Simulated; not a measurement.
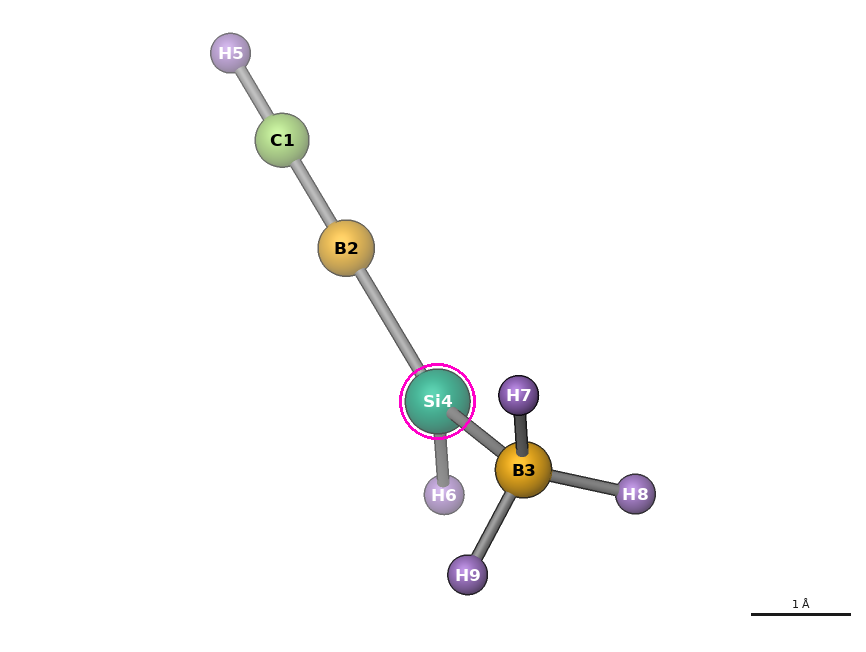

Orthographic view. Distant atoms are faded towards the background colour. State: charge −1, singlet. The computed structure is the end point of a PBE0-D4/def2-TZVPD optimisation. No frequency run is at hand to confirm it as a minimum.

Name the neighbours of the circled atom.

Answer. The circled atom is Si4; it is bonded to B2, B3, H6.

Of B3 and Si4, which is nearer the viewer?

Answer. B3; the bond to Si4 points away from the viewer, so it looks shorter than its 1.96 Å.

What is the shortest path along bonds from the circled atom to H5?

Answer. Si4–B2–C1–H5, 3 bonds; through space the two are 4.30 Å apart.

Which atom is nearest the viewer?

Answer. H7, 2.2 Å in front of the mean position.

Timing: the PBE0-D4/def2-TZVPD run behind this (9 atoms in its input) took 27 s on 2 threads of Intel Xeon Platinum 8488C. The host was shared, and the program was a development build.
